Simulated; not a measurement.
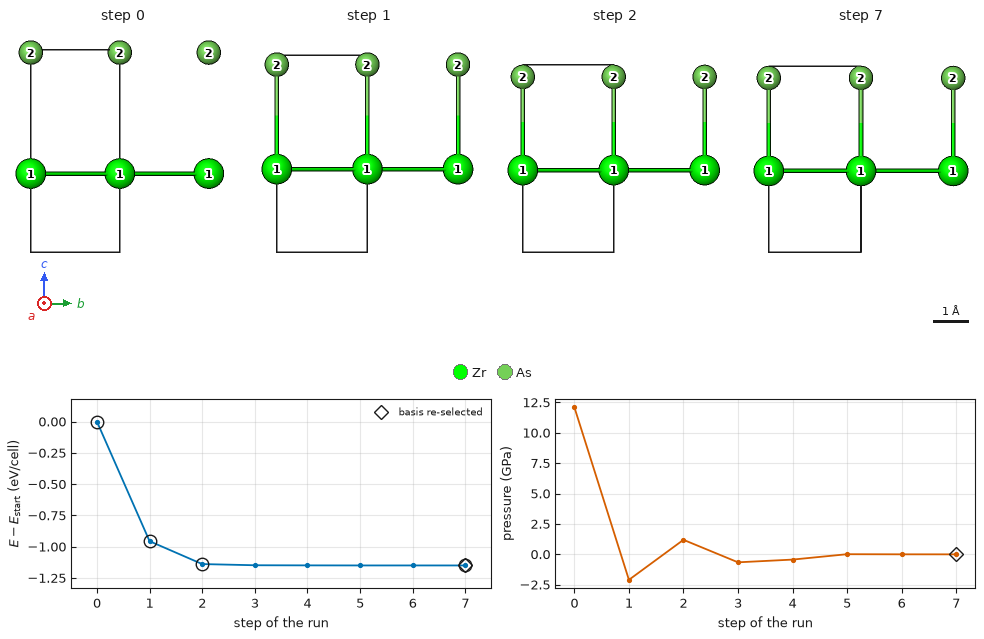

Frames of a relaxation of crystalline ZrAs (a generated structure, set up in P6mm), marked on the history of the run. A ball-and-stick model of the cell of the calculation, repeated 1 × 2 × 1 with one cell outlined, seen along the a axis.

The run lets cell and atoms move.

The calculation used Kohn-Sham DFT of a periodic cell, PBEsol, built-in PAW.

Input file:
```yaml
crystal:
  lattice:
    - [2.9485508, 0.0, 0.0]
    - [-1.4742754, 2.5535199, 0.0]
    - [0.0, 0.0, 5.81008227]
  atoms:
    - { symbol: Zr, position: [0.0, 0.0, 0.38862889] }
    - { symbol: As, position: [0.0, 0.0, 0.98608461] }
hamiltonian:
  xc: pbesol
  pseudopotentials: { kind: paw }
kpoints:
  mp_grid: { grid: [10, 10, 5] }
scf:
  occupations: { method: fermi_dirac, width: 0.05 }
output:
  forces: true
  stress: true
  eigenvalues: true
relax:
  f_tol: 0.01
  max_steps: 40
  cell: { stress_tol: 0.05 }
```

Command:
```bash
dft run input.yaml --threads 2 --pin off --max-ram 5632MiB --backend cpu --events-out ev --progress --plain --runs-dir out
```

**Describe the path.**

The energy falls by 1.149 eV per cell of the calculation in 6 accepted moves (7 points after the start). Largest force component: 4.7 eV/Å at the start, 0.00018 eV/Å at the end. Pressure: 12.10 GPa at the start and 0.00 GPa at the end. At 1 point the geometry stayed and the basis and grid were re-selected for the new cell (energy shift of 0.1 meV per cell of the calculation at most each time). The largest moves relative to the cell, 0.26 Å, are those of Zr1 and As2. Zr1 goes along +c. Largest moves by element: Zr 0.26 Å, As 0.26 Å. The drawn cell changes as follows: a = b 2.949 → 3.054 Å (+3.6 %), c 5.810 → 5.335 Å (−8.2 %); the volume changes by −1.5 %. Some distances before and after: Zr1–As2 3.471 → 2.667 Å, Zr1–As2 (another image) 2.339 → 2.667 Å, Zr1–Zr1 2.949 → 3.054 Å. New bonds form, among them: Zr1–As2 (3.47 → 2.67 Å). The space group (tolerance 0.01 Å) goes from P6mm (No. 183) to P6/mmm (No. 191). Cost: 15 s on 2 threads of Arm Neoverse V2 (shared host), peak memory 0.36 GiB. From step 0 to 1: Zr and As atoms move most (0.19 Å), volume +0.8 %, energy −0.955 eV per cell of the calculation. From step 1 to 2: Zr and As atoms move most (0.09 Å), volume −4.2 %, energy −0.183 eV per cell of the calculation. From step 2 to 7: volume +2.0 %, energy −11.1 meV per cell of the calculation.

| step | E − E(0), meV/atom | largest force component, eV/Å | pressure, GPa | volume, Å³/atom | note |
| --- | --- | --- | --- | --- | --- |
| 0 | 0.00 | 4.7039 | 12.10 | 21.873 |  |
| 1 | -477.75 | 0.9799 | -2.10 | 22.055 |  |
| 2 | -569.20 | 0.1310 | 1.19 | 21.120 |  |
| 3 | -573.92 | 0.1283 | -0.66 | 21.712 |  |
| 4 | -574.40 | 0.0405 | -0.43 | 21.633 |  |
| 5 | -574.69 | 0.0007 | 0.01 | 21.550 |  |
| 6 | -574.69 | 0.0002 | 0.00 | 21.549 |  |
| 7 | -574.74 | 0.0002 | 0.00 | 21.549 | same geometry, new basis |
